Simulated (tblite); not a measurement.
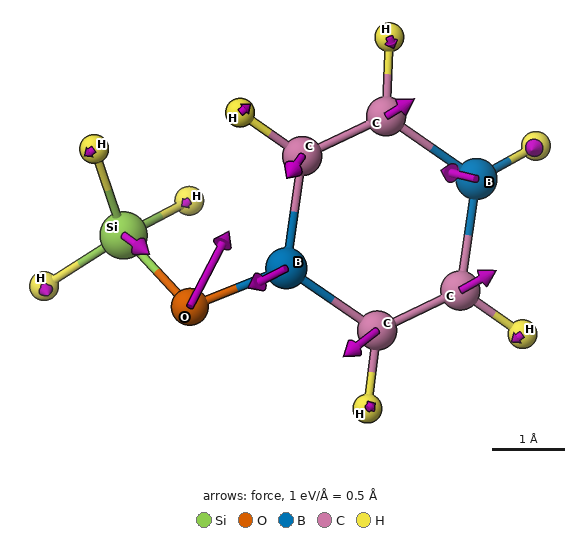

Starting geometry of C4H8B2OSi with the computed forces as purple arrows. The picture is a ball-and-stick view, seen face on.

Theory: GFN2-xTB geometry optimisation, gas phase in tblite 0.8.0. 

Q: What follows when this structure is relaxed?

A: It isn't relaxed: the largest force vector, on the O atom, is 2.75 eV/Å. The final displacements have little in common with the starting forces (cosine between the two patterns 0.24). Over 193 geometry steps the energy falls by 26.6 kcal/mol. An H atom moves most after the best rigid fit: 2.03 Å. By element the largest moves are H 2.03 Å, O 1.07 Å, B 0.86 Å, Si 0.56 Å, C 0.54 Å. Near-neighbour distances that change, for instance: B–Si 2.574 → 2.876 Å, B–O 1.446 → 1.326 Å, O–Si 1.722 → 1.610 Å, B–C 1.581 → 1.554 Å. Bond angles that change, for instance: Si–O–B 108.4° → 156.7°, O–Si–H 113.4° → 104.1°, H–Si–H 107.9° → 113.9°. Among other motions, torsion angles change about O–Si by about 85°, B–O by about 50°. Cost: 2.4 s on 1 thread of Arm Neoverse N1, on a shared host.
